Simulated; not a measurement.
# How electrons decay in PH₄Cl

PH₄Cl (space group P4̄3m, No. 215), with a = 4.301 Å. The states were computed for this cell by PBE. Shown are waves along the normal of the (111) plane, without any component across it: on the right those that travel, on the left how fast the others decay. Energies count from the highest filled level.

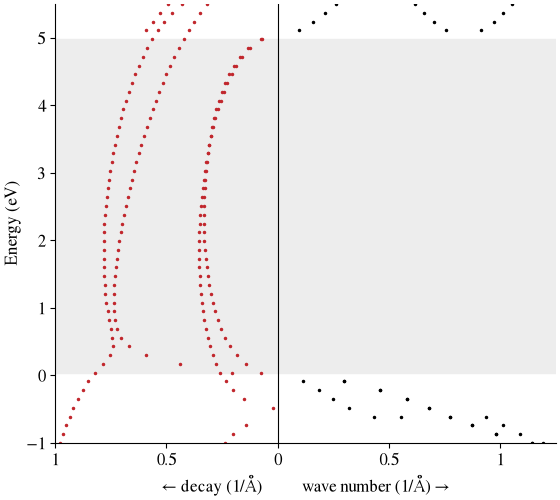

In the shaded range no wave travels along this direction; there every state dies off. The slowest one falls off by a factor e over 3.0 Å where it decays the fastest, 2.3 eV above the lower edge of that range. The chance to tunnel goes with the square of the amplitude: a layer 1.0 nm thick passes of the order of exp(−2 × 0.33 × 10) = 0.001 of the waves at that energy. PBE makes the gap too small as a rule, and with it the decay. The structure is taken as given: this run doesn't tell whether it is the form that the compound takes at room conditions.

The run (SCF and transmission, PBE, PH4Cl, 6 atoms, k-mesh 10×10×10, cutoff 420 eV) took 41 s on 2 threads of Arm Neoverse V2, shared host.
